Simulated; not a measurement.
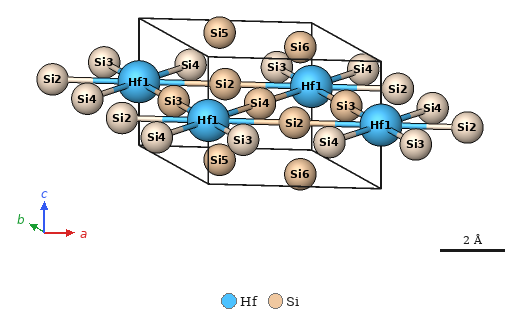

**Figure 1.** The structure as given in the input (ball-and-stick view of the cell of the calculation, seen slightly off an axis; neighbours outside the cell are drawn fainter; atoms are numbered from 1 in the order of the input).

## Single-point calculation, with input and output: HfSi$_{5}$

HfSi$_{5}$ (P6/mmm, 6 atoms in the cell), computed with DFT, PBE, plane waves, PAW, no spin polarisation.

The structure was made by a generator, so it may or may not be a known phase. Figures and captions count atoms from 1; the log counts them from 0 in places.

The input
```yaml
crystal:
  lattice:
    - [5.4451036024, 0.0, 0.0]
    - [-2.7225518012, 4.7155980459, 0.0]
    - [0.0, 0.0, 4.1096903847]
  atoms:
    - { symbol: Hf, position: [0.0, 0.0, 0.5] }
    - { symbol: Si, position: [0.5, 0.0, 0.5] }
    - { symbol: Si, position: [0.0, 0.5, 0.5] }
    - { symbol: Si, position: [0.5, 0.5, 0.5] }
    - { symbol: Si, position: [0.3333333333, 0.6666666667, 0.0] }
    - { symbol: Si, position: [0.6666666667, 0.3333333333, 0.0] }
basis:
  ecutwfc: 420
  xc_grid: 3
kpoints:
  mp_grid: { grid: [12, 12, 10] }
hamiltonian:
  xc: pbe
scf:
  occupations: { method: gaussian, width: 0.1 }
  initial_density: { chi_scale: 0.3 }
output:
  forces: true
  eigenvalues: true
  stress: true
```

Command:
```bash
dft run input.yaml --threads 1 --pin off --max-ram 2560MiB --backend cpu --events-out ev --progress --plain --runs-dir out
```

Output
```
Engine: dft, x86_64-unknown-linux-gnu
Pseudopotentials: kind: paw
Pseudopotential: Hf, paw, valence charge 26, recommended cutoff 420 eV (normal), Hf.paw
Pseudopotential: Si, paw, valence charge 4, recommended cutoff 420 eV (normal), Si.paw
Functional definition: PBE
  parameter kappa = 0.804
  parameter beta = 0.06672455060314922
  exchange = pbe_x(kappa = kappa, mu = beta*pi^2/3)
  correlation = pbe_c(beta = beta)
Crystal: 6 atoms, lattice volume = 105.524 Å³
Basis set: ecut = 420 eV, 2047 PW (Γ), exchange–correlation on 120×120×90 points (27 copies of the dense FFT grid, shifted against one another)
Bands: 29, of which v1, the nominal top of the filled ones, is band 23 counted from 1 (22 counted from 0)
Symmetry: 24 space group operations
Space group: P6/mmm (ITA 191), of the structure as read, at distance tolerance 4.7e-5 Å
k-points: 114 of 1440
Non-local potential: Hf, projectors of the file, l = 0: 3, l = 1: 2, l = 2: 2, l = 3: 3
Non-local potential: Si, projectors of the file, l = 0: 2, l = 1: 2, l = 2: 2
PAW form: soft (Blöchl's): semilocal exchange-correlation on the pseudo side does not see the compensation charge
PAW one-centre angular grid: Hf, 590 points (default); XC on 64 Gauss nodes
PAW one-centre angular grid: Si, 110 points (default); XC on 64 Gauss nodes
Initial density: superposition of atomic densities (chi_scale 0.3, normalization cell, long waves kept (reshape's long-wave potential 0.01 eV rms))
Initial wavefunctions: pseudopotential atomic-orbital guess
Functional: x = pbe(κ = 0.804, μ = 0.2195149727645171), c = pbe(β = 0.06672455060314922)
SCF iter   1: F=—  HF=-18908.305083 eV  |F-HF|=—  |Δ(HF+E_count)|=         —  Δρ=1.56e-1  dr2=9.15e1  ethr=3.10e-3  ⟨swp⟩=5.9  Hψ=13931  notcnv=0
preconditioner: auto → Kerker (q_TF=auto, 2.376 Å⁻¹)  [metal: Δε(μ)=0.004 eV  Ē_g=11.186 eV  σ=0.100 eV  W_gap=0.02  n_scr=26 (ndim 8)  ℏωp=22.3 eV  f_vac=0.000  D(μ)=4.00/eV (n_scr^D=26)]
SCF iter   2: F=—  HF=-18900.304815 eV  |F-HF|=—  |Δ(HF+E_count)|=    8.00e0  Δρ=6.57e-2  dr2=1.69e1  ethr=3.10e-3  ⟨swp⟩=3.0  Hψ=7833  notcnv=0  defer=90
SCF iter   3: F=—  HF=-18898.272505 eV  |F-HF|=—  |Δ(HF+E_count)|=    2.03e0  Δρ=2.59e-2  dr2=2.26e0  ethr=3.10e-3  ⟨swp⟩=3.1  Hψ=7351  notcnv=0  defer=84
SCF iter   4: F=—  HF=-18897.692885 eV  |F-HF|=—  |Δ(HF+E_count)|=   5.80e-1  Δρ=1.26e-2  dr2=4.37e-1  ethr=3.10e-3  ⟨swp⟩=2.4  Hψ=6528  notcnv=0  defer=81
SCF iter   5: F=—  HF=-18897.642044 eV  |F-HF|=—  |Δ(HF+E_count)|=   5.08e-2  Δρ=4.38e-3  dr2=1.45e-2  ethr=9.51e-4  ⟨swp⟩=3.0  Hψ=4903  notcnv=0  defer=88
SCF iter   6: F=—  HF=-18897.643086 eV  |F-HF|=—  |Δ(HF+E_count)|=   1.04e-3  Δρ=6.38e-4  dr2=1.02e-3  ethr=3.16e-5  ⟨swp⟩=2.1  Hψ=6413  notcnv=0  defer=84
SCF iter   7: F=—  HF=-18897.643039 eV  |F-HF|=—  |Δ(HF+E_count)|=   4.68e-5  Δρ=2.35e-4  dr2=1.25e-4  ethr=2.22e-6  ⟨swp⟩=2.0  Hψ=5847  notcnv=0  defer=84
SCF iter   8: F=—  HF=-18897.643014 eV  |F-HF|=—  |Δ(HF+E_count)|=   2.47e-5  Δρ=7.72e-5  dr2=1.22e-5  ethr=2.73e-7  ⟨swp⟩=3.0  Hψ=5866  notcnv=0  defer=84
SCF iter   9: F=—  HF=-18897.643009 eV  |F-HF|=—  |Δ(HF+E_count)|=   5.54e-6  Δρ=1.58e-5  dr2=5.45e-7  ethr=2.65e-8  ⟨swp⟩=2.0  Hψ=5772  notcnv=0  defer=83
SCF iter  10: F=-18897.643009 eV  HF=-18897.643009 eV  |F-HF|=4.74e-8  |Δ(HF+E_count)|=   3.60e-8  Δρ=4.64e-6  dr2=5.82e-8  ethr=2.17e-10  ⟨swp⟩=9.9  Hψ=16625  notcnv=0
SCF 1 converged in 10 iterations: F = -18897.643009 eV  dr2 = 5.82e-8
  greatest PAW one-centre occupation: 0.998 electrons in one spin orbital (limit 2), on the Hf atom at site 0 (counted from 0), in its partial waves of l = 0
```

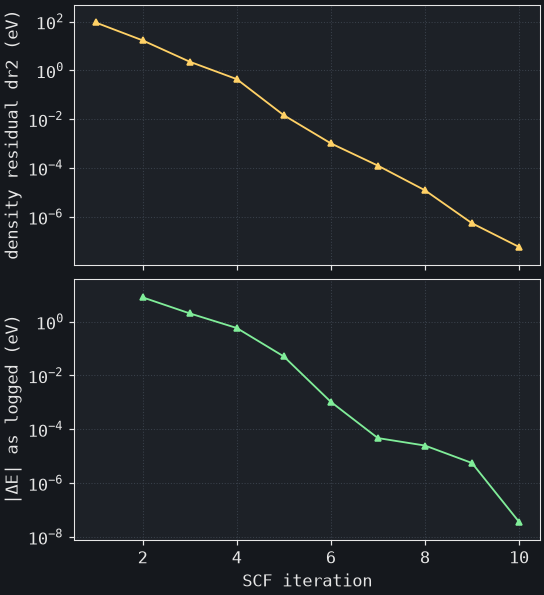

**Figure 2.** Convergence of the self-consistent field: density residual dr2 and size of the energy change against the SCF iteration. The residual falls at every step.

```
SCF converged after 10 iterations
Free energy (F): -18897.643009 eV
Harris-Foulkes:  -18897.643009 eV  (|F-HF|=4.74e-8)
Internal energy: -18897.624245 eV  (E = F + TS)
E sigma→0 (E₀):  -18897.633627 eV
Entropy (-TS):   -0.018764 eV (-3.127 meV/atom)
Fermi energy:    11.141290 eV
--- Per-component energies (eV) ---
  E_band       = -96.026471
  E_kinetic    = 626.383788
  E_local      = -7581.341384  (includes V_loc(G=0)·N_el)
  E_nonlocal   = -1116.555805
  E_hartree    = 3531.569939
  E_xc         = -578.191782
  E_vxc        = -502.758050  (∫ρ·V_xc dr)
  E_paw        = -9487.835108  (= ΣΔE_a)
  E_vpaw       = 1415.126107  (= ΣTr[D̂ρ^β])
  E_aug_tail   = 0.000034  (compensation charges beyond the density's cutoff)
  E_ewald      = -4291.653925
  E_smearing   = -0.018764  (= −TS)
  E_closure    = 0.000000  (closes the sum)
  Σ components = -18897.643009   (vs F -18897.643009, Δ=0.00e0)
--- Forces (eV/Å), atoms counted from 1 ---
  atom   1  Hf    -0.00000000    -0.00000000     0.00000000
  atom   2  Si    -0.00000000    -0.00000000     0.00000000
  atom   3  Si     0.00000000    -0.00000000     0.00000000
  atom   4  Si    -0.00000000    -0.00000000     0.00000000
  atom   5  Si     0.00000000     0.00000000     0.00000000
  atom   6  Si    -0.00000000    -0.00000000    -0.00000000
  max |Σ_I F_I| component: 1.85e-17 eV/Å
--- Stress (GPa, compression-positive) ---
       -0.002039       0.000000       0.000000
        0.000000      -0.002039      -0.000000
        0.000000      -0.000000      -0.000873
  P = ⅓ Tr σ = -0.0017 GPa (-0.017 kbar)
--- Band table (eV; the first three rows and the last of 114) ---
  k-point 0: bands = ["-51.3903", "-20.1208", "-20.0291", "-20.0291", "-2.1489", "-1.4148", "-1.4120", "-1.4120", "-1.3778", "-1.3778", "-1.3129", "-1.3086", "2.4774", "3.5897", "3.5897", "6.0484", "6.6061", "7.0495", "7.0495", "9.8885", "10.1384", "11.3494", "11.5411", "11.5411", "11.5886", "11.5886", "11.9686", "11.9686", "12.8036"]
  k-point 1: bands = ["-51.3902", "-20.1229", "-20.0289", "-20.0289", "-2.0690", "-1.4151", "-1.4118", "-1.4118", "-1.3779", "-1.3779", "-1.3129", "-1.3084", "2.5588", "3.6606", "3.6606", "4.8184", "7.1079", "7.1079", "7.9306", "9.1115", "10.0248", "10.3262", "10.3262", "11.6785", "11.6785", "12.5189", "12.6691", "12.6691", "12.8839"]
  k-point 2: bands = ["-51.3901", "-20.1285", "-20.0284", "-20.0284", "-1.8333", "-1.4157", "-1.4113", "-1.4113", "-1.3782", "-1.3782", "-1.3128", "-1.3081", "2.8020", "3.4843", "3.8678", "3.8678", "7.2802", "7.2802", "7.7958", "9.1344", "9.1344", "9.4645", "10.4631", "11.0236", "11.0236", "13.1647", "13.3925", "13.3925", "14.2593"]
  k-point 113: bands = ["-51.3898", "-20.1430", "-20.0299", "-20.0299", "-1.4178", "-1.4137", "-1.4137", "-1.3789", "-1.3789", "-1.3160", "-1.3044", "0.9611", "0.9611", "2.1882", "2.1882", "3.5930", "6.1361", "7.8659", "7.8659", "9.7537", "9.7537", "9.8113", "11.3865", "11.3865", "12.4231", "13.1290", "13.3947", "13.3947", "13.9688"]
```

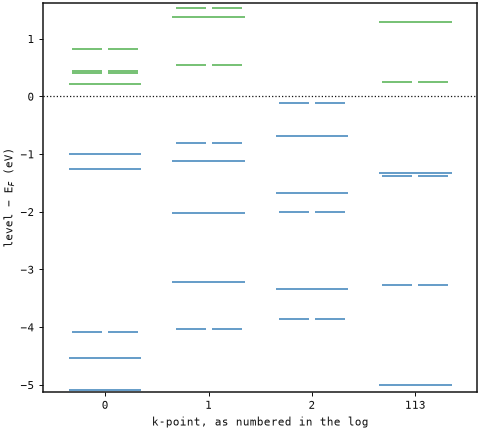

**Figure 3.** Kohn–Sham levels near the Fermi level (dotted) at the few k-points that the log prints; levels within 0.02 eV of each other stand side by side. The system is metallic on the full mesh.

Results in brief

| quantity | value |
| --- | --- |
| outcome | converged |
| space group (tolerance 0.01 Å) | P6/mmm (191) |
| electrons treated | 46 |
| free energy | −18897.6430 eV |
| Fermi energy | 11.141 eV |
| gap on the k-point mesh | none (metallic) |
| pressure | 0.00 GPa |
| largest force (length of the vector) | under 0.001 eV/Å |
| hardware | 1 thread of AMD EPYC (Zen 2), 12 GiB of memory available, shared host |
| wall time | 21 s |
| peak memory | 0.6 GiB |

Settings chosen away from the usual ones: scf.initial_density.chi_scale set to 0.3; basis.xc_grid set to 3. Spin–orbit coupling is left out, which matters for Hf.
